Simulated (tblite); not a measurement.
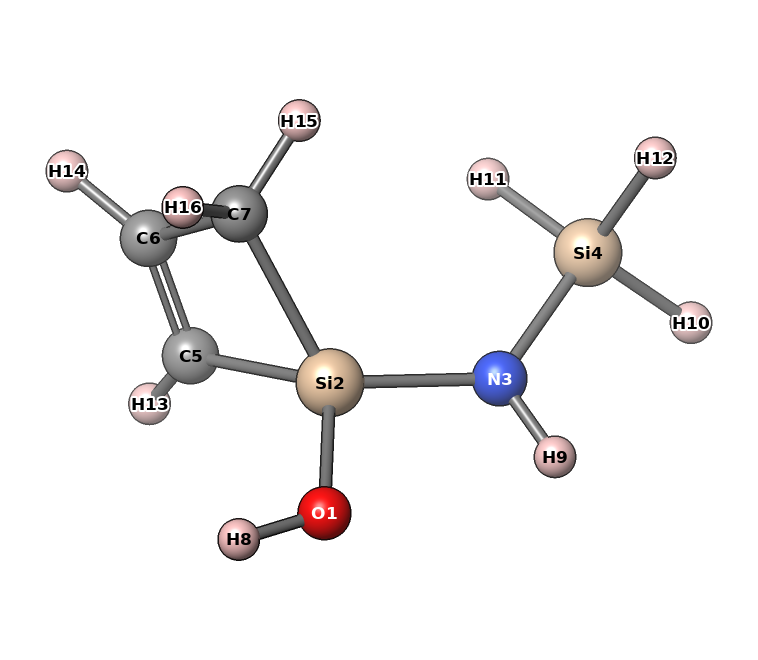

Depth is shown by fading: the farther an atom, the more it takes the colour of the background. Computed geometry: GFN2-xTB optimisation. A GFN2-xTB frequency run at this geometry shows a minimum.

### Which atoms or bonds are stereogenic?

Centres: Si2.

### What are the Cahn–Ingold–Prelog descriptors?

Si2: R (priorities O1 > N3 > C5 > C7).

### Write the isomeric SMILES.

O[Si@@]1(N[SiH3])C=CC1

Cost: the GFN2-xTB harmonic vibrations run behind this (16 atoms in its input) took 0.96 s of wall time on one thread of Arm Neoverse N1, with a peak memory of 0.18 GiB. The host was shared with other jobs.
